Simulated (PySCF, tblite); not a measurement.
# C2H4BF2NO: geometry, infrared bands, NMR shifts, spin-spin couplings, electronic excitations and core binding energies, part 3 of 3

tblite 0.8.0 and PySCF 2.14.0. Atoms count from 0.

## Step 9: X-ray photoelectron lines: SCAN, X2C

Job settings and geometry (Å):

```
{"job": {"kind": "xps"}, "charge": 0, "multiplicity": 1}
O      0.445576    -0.113601     1.263837
C      1.274932     0.077811     0.347908
N      0.835998     0.205308    -0.885025
C     -0.614908     0.096482    -0.974266
B     -1.050426    -0.152942     0.594532
F     -1.739982     0.868817     1.173166
F     -1.545140    -1.391701     0.872144
H      2.350583     0.138901     0.566462
H      1.465379     0.360515    -1.663977
H     -1.037626     1.024936    -1.387226
H     -0.891031    -0.743809    -1.628902
```

With the program's defaults for keys left out, this is: delta-SCF UKS SCAN, pcX-2 on the ionised atom, pcseg-1 elsewhere, spin-free X2C.

Standard output:

```text
ground state, core basis on atom 0 (O), 149 functions
  cycle   1  E = -433.23969060  |g| = 9.34e-01
  cycle   2  E = -432.58403594  |g| = 2.05e+00
  cycle   3  E = -433.35783523  |g| = 4.23e-01
  cycle   4  E = -433.39264147  |g| = 1.07e-01
  cycle   5  E = -433.39430934  |g| = 4.49e-02
  cycle   6  E = -433.39476779  |g| = 1.39e-02
  cycle   7  E = -433.39479914  |g| = 5.53e-03
  cycle   8  E = -433.39480558  |g| = 1.70e-03
  cycle   9  E = -433.39480650  |g| = 1.88e-04
  E(ground) = -433.39479894 Eh
hole in O 1s of atom 0
  cycle   1  E = -412.74481158  |g| = 2.23e+00
  cycle   2  E = -411.97247592  |g| = 2.36e+00
  cycle   3  E = -413.34029289  |g| = 7.24e-01
  cycle   4  E = -413.39538798  |g| = 6.05e-01
  cycle   5  E = -413.56671766  |g| = 1.09e-01
  cycle   6  E = -413.57037624  |g| = 5.67e-02
  cycle   7  E = -413.57139242  |g| = 1.16e-02
  cycle   8  E = -413.57144133  |g| = 4.64e-03
  cycle   9  E = -413.57145518  |g| = 1.49e-03
  cycle  10  E = -413.57145889  |g| = 9.12e-04
  cycle  11  E = -413.57146129  |g| = 6.60e-04
  cycle  12  E = -413.57146242  |g| = 3.60e-04
  E(ion) = -413.57276713 Eh   <S^2> = 0.7651   hole on atom = 1.000   binding energy = 539.385 eV
ground state, core basis on atom 1 (C), 149 functions
  cycle   1  E = -433.36825249  |g| = 1.08e-01
  cycle   2  E = -433.36052593  |g| = 2.18e-01
  cycle   3  E = -433.36966392  |g| = 2.87e-02
  cycle   4  E = -433.36977854  |g| = 1.82e-02
  cycle   5  E = -433.36985076  |g| = 2.24e-03
  cycle   6  E = -433.36985353  |g| = 4.83e-04
  E(ground) = -433.37264740 Eh
hole in C 1s of atom 1
  cycle   1  E = -421.97164490  |g| = 1.50e+00
  cycle   2  E = -419.40245021  |g| = 2.56e+00
  cycle   3  E = -422.17410437  |g| = 9.36e-01
  cycle   4  E = -422.40299132  |g| = 5.11e-01
  cycle   5  E = -422.36900006  |g| = 5.72e-01
  cycle   6  E = -422.51903920  |g| = 1.23e-01
  cycle   7  E = -422.52470538  |g| = 3.07e-02
  cycle   8  E = -422.52510926  |g| = 1.11e-02
  cycle   9  E = -422.52519973  |g| = 5.39e-03
  cycle  10  E = -422.52524547  |g| = 3.90e-03
  cycle  11  E = -422.52529064  |g| = 3.26e-03
  cycle  12  E = -422.52534903  |g| = 2.41e-03
  cycle  13  E = -422.52537683  |g| = 1.82e-03
  cycle  14  E = -422.52538114  |g| = 1.01e-03
  cycle  15  E = -422.52538268  |g| = 4.32e-04
  E(ion) = -422.52722725 Eh   <S^2> = 0.8239   hole on atom = 1.000   binding energy = 295.119 eV
ground state, core basis on atom 2 (N), 149 functions
  cycle   1  E = -433.37765289  |g| = 7.63e-02
  cycle   2  E = -433.37742692  |g| = 4.33e-02
  cycle   3  E = -433.37737332  |g| = 4.64e-02
  cycle   4  E = -433.37776164  |g| = 1.09e-02
  cycle   5  E = -433.37778621  |g| = 1.17e-03
  cycle   6  E = -433.37778645  |g| = 3.54e-04
  E(ground) = -433.37865323 Eh
hole in N 1s of atom 2
  cycle   1  E = -417.70520012  |g| = 1.87e+00
  cycle   2  E = -416.54225064  |g| = 2.40e+00
  cycle   3  E = -418.16406873  |g| = 7.71e-01
  cycle   4  E = -418.24366928  |g| = 6.41e-01
  cycle   5  E = -418.39995980  |g| = 1.18e-01
  cycle   6  E = -418.40349631  |g| = 6.48e-02
  cycle   7  E = -418.40478223  |g| = 9.12e-03
  cycle   8  E = -418.40481693  |g| = 2.58e-03
  cycle   9  E = -418.40482089  |g| = 1.15e-03
  cycle  10  E = -418.40482079  |g| = 4.45e-04
  E(ion) = -418.40498902 Eh   <S^2> = 0.7661   hole on atom = 1.000   binding energy = 407.454 eV
ground state, core basis on atom 3 (C), 149 functions
  cycle   1  E = -433.36488857  |g| = 5.64e-02
  cycle   2  E = -433.36488614  |g| = 1.25e-02
  cycle   3  E = -433.36485952  |g| = 1.68e-02
  cycle   4  E = -433.36491490  |g| = 4.45e-03
  cycle   5  E = -433.36492186  |g| = 9.10e-04
  cycle   6  E = -433.36492213  |g| = 2.19e-04
  E(ground) = -433.36760619 Eh
hole in C 1s of atom 3
  cycle   1  E = -422.09515440  |g| = 1.51e+00
  cycle   2  E = -421.31393133  |g| = 1.90e+00
  cycle   3  E = -422.57299458  |g| = 4.32e-01
  cycle   4  E = -422.58878530  |g| = 3.88e-01
  cycle   5  E = -422.64347727  |g| = 1.10e-01
  cycle   6  E = -422.64779530  |g| = 4.03e-02
  cycle   7  E = -422.64831922  |g| = 1.04e-02
  cycle   8  E = -422.64835756  |g| = 4.69e-03
  cycle   9  E = -422.64836977  |g| = 1.18e-03
  cycle  10  E = -422.64837393  |g| = 5.96e-04
  cycle  11  E = -422.64837309  |g| = 3.98e-04
  E(ion) = -422.65008465 Eh   <S^2> = 0.7684   hole on atom = 1.000   binding energy = 291.639 eV
ground state, core basis on atom 4 (B), 149 functions
  cycle   1  E = -433.36544942  |g| = 5.92e-02
  cycle   2  E = -433.36525065  |g| = 5.57e-02
  cycle   3  E = -433.36575202  |g| = 1.85e-02
  cycle   4  E = -433.36580037  |g| = 5.81e-03
  cycle   5  E = -433.36580720  |g| = 1.04e-03
  cycle   6  E = -433.36580667  |g| = 6.94e-04
  cycle   7  E = -433.36580537  |g| = 1.19e-04
  E(ground) = -433.37118274 Eh
hole in B 1s of atom 4
  cycle   1  E = -425.69857196  |g| = 1.18e+00
  cycle   2  E = -425.05582217  |g| = 1.64e+00
  cycle   3  E = -426.02363099  |g| = 3.89e-01
  cycle   4  E = -426.06675492  |g| = 1.99e-01
  cycle   5  E = -426.07822176  |g| = 6.78e-02
  cycle   6  E = -426.07975359  |g| = 3.48e-02
  cycle   7  E = -426.08020439  |g| = 9.86e-03
  cycle   8  E = -426.08023722  |g| = 4.78e-03
  cycle   9  E = -426.08024890  |g| = 1.28e-03
  cycle  10  E = -426.08024849  |g| = 9.24e-04
  cycle  11  E = -426.08024910  |g| = 3.01e-04
  E(ion) = -426.08834033 Eh   <S^2> = 0.7666   hole on atom = 1.000   binding energy = 198.176 eV
ground state, core basis on atom 5 (F), 149 functions
  cycle   1  E = -433.40791951  |g| = 1.23e-01
  cycle   2  E = -433.40728922  |g| = 8.57e-02
  cycle   3  E = -433.40769494  |g| = 6.43e-02
  cycle   4  E = -433.40822114  |g| = 4.05e-03
  cycle   5  E = -433.40822415  |g| = 1.43e-03
  cycle   6  E = -433.40822458  |g| = 5.03e-04
  cycle   7  E = -433.40822607  |g| = 8.47e-05
  E(ground) = -433.41344049 Eh
hole in F 1s of atom 5
  cycle   1  E = -407.10939571  |g| = 2.58e+00
  cycle   2  E = -407.12769815  |g| = 2.08e+00
  cycle   3  E = -407.95383603  |g| = 3.41e-01
  cycle   4  E = -407.95674376  |g| = 2.97e-01
  cycle   5  E = -407.98530590  |g| = 4.65e-02
  cycle   6  E = -407.98555845  |g| = 3.86e-02
  cycle   7  E = -407.98612524  |g| = 9.62e-03
  cycle   8  E = -407.98616561  |g| = 1.99e-03
  cycle   9  E = -407.98616652  |g| = 9.07e-04
  cycle  10  E = -407.98616629  |g| = 3.54e-04
  E(ion) = -407.99863067 Eh   <S^2> = 0.7563   hole on atom = 1.000   binding energy = 691.572 eV
```

It took 38 s on 1 thread of Arm Neoverse V2, shared host; peak memory 0.55 GiB.

Binding energies by hole, beside the orbital energy of the ground state; the difference holds orbital relaxation and, for a density functional, its self-interaction error:

| hole | stands for | environment | ΔSCF (eV) | −ε (eV) | ⟨S²⟩ |
| --- | --- | --- | --- | --- | --- |
| O1s on O0 | O0 |  | 539.38 | 517.9 | 0.765 |
| C1s on C1 | C1 | amide carbonyl carbon | 295.12 | 277.8 | 0.824 |
| N1s on N2 | N2 | amide-type nitrogen | 407.45 | 388.3 | 0.766 |
| C1s on C3 | C3 | sp3 CH2 bonded to B and N | 291.64 | 274.3 | 0.768 |
| B1s on B4 | B4 |  | 198.18 | 181.7 | 0.767 |
| F1s on F5 | F5, F6 | fluorine bonded to B | 691.57 | 665.2 | 0.756 |

Each hole run stands for the others of its class of like atoms.

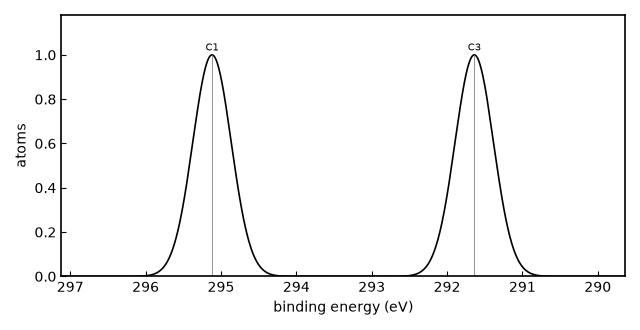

The C1s photoelectron lines, weighted by the number of atoms. Lines are broadened to a width of 0.60 eV (Gaussian).

## Step 10: Run by run: NMR shifts

Shifts (ppm) of some atoms, chosen among heavy atoms and hydrogens apart, means over like atoms, with basis size and wall time:

| run | C1 | C3 | H7 | H8 | O0 | N2 | F5 | functions | time |
| --- | --- | --- | --- | --- | --- | --- | --- | --- | --- |
| PBE0/pcSseg-1 | 170.4 | 34.3 | 7.43 | 5.91 | 313.2 | 156.5 | -139.2 | 139 | 14 s |
| KT3/pcSseg-2 | 159.6 | 34.7 | 7.56 | 6.28 | 296.4 | 151.6 | -165.2 | 308 | 52 s |

## Step 11: Summary of results

What follows sums up all 3 parts.

```
                                                                 quantity                        value
                                strongest single infrared mode (GFN2-xTB)        1640 cm⁻¹, 531 km/mol
                                             zero-point energy (GFN2-xTB)                45.3 kcal/mol
                                                              point group                           Cs
                                     rotational constants (main isotopes)         4.37, 2.33, 2.20 GHz
                                   ¹³C shifts against TMS (PBE0/pcSseg-1)              170.4, 34.3 ppm
   ¹H shifts against TMS (PBE0/pcSseg-1, means over atoms taken as alike)         7.43, 5.91, 2.26 ppm
                                   ¹⁷O shifts against H2O (PBE0/pcSseg-1)                    313.2 ppm
                                   ¹⁵N shifts against NH3 (PBE0/pcSseg-1)                    156.5 ppm
                              ¹¹B shifts against BF3·OEt2 (PBE0/pcSseg-1)                      8.0 ppm
¹⁹F shifts against CFCl3 (PBE0/pcSseg-1, means over atoms taken as alike)                   -139.2 ppm
                                    surface potential, least and greatest           -1.85 V and 2.88 V
                              largest coupling of the table (B3LYP/pcJ-1)      ¹J(C,H) C1–H7, 211.7 Hz
                                     lowest singlet (CAM-B3LYP/def2-SVPD)  6.39 eV (194 nm), f = 0.001
                                 brightest single state of those computed  state 2, 7.13 eV, f = 0.157
                                                           lowest triplet                      5.01 eV
                                        vertical ionisation energy (ΔSCF)                     11.25 eV
                                         C1s binding energies, SCAN/pcX-2      C1 295.12, C3 291.64 eV
                                         O1s binding energies, SCAN/pcX-2                 O0 539.38 eV
                                         N1s binding energies, SCAN/pcX-2                 N2 407.45 eV
                                         B1s binding energies, SCAN/pcX-2                 B4 198.18 eV
                                         F1s binding energies, SCAN/pcX-2                 F5 691.57 eV
                                                 range of the shift of F5         -165.2 to -139.2 ppm
```

The optimisation took 70 steps and gained 2.212 eV; among the close pairs (by a distance rule), O0–B4 changed most, from 2.972 to 1.645 Å (GFN2-xTB). No mode is imaginary among the 27: a minimum at this level. The strongest single mode, at 1640 cm⁻¹, moves mainly C1. Unscaled tight-binding wavenumbers are off by several per cent, some by more. Its intensities can rank the bands wrongly. Over 5 steps the energy fell by 0.094 eV; of the close pairs, N2–C3 changed most, 1.399 to 1.458 Å (PBE0/def2-SVP). At PBE0/pcSseg-1: Shielding is most anisotropic at O0 (span 424 ppm, paramagnetic term -377 ppm). At PBE0/pcSseg-1, counted by nearest atom on the grid, the HOMO lies on C3 31 %; F5, F6 about 15 % each, the LUMO on C1 44 %; O0 19 %. Of the pairs tabulated at B3LYP/pcJ-1, C1–H7 couples most strongly (211.7 Hz; Fermi contact 211.2 Hz). Couplings across rotatable bonds belong to this one conformer; where others are populated, the observed values are averages. Density functionals describe couplings to fluorine poorly, F–F couplings above all, so those rows are rough. The lowest singlet, at 6.39 eV, is HOMO→LUMO 0.91 and is weak; of the 10 states computed, the strongest absorption comes from state 2 at 7.13 eV (the last state computed is bright too, and its partners may lie past the list). The lowest triplet lies 1.38 eV below the lowest singlet (triplets in Tamm-Dancoff, singlets in full TDDFT). The orbital energy would give 10.24 eV for ionisation, ΔSCF gives 11.25 eV. In this run the hole sits in HOMO−1, not in the HOMO; unless the two are degenerate, this need not be the first ionisation. The C1s levels kept as sound span 3.48 eV, from C3 (sp3 CH2 bonded to B and N) up to C1 (amide carbonyl carbon).
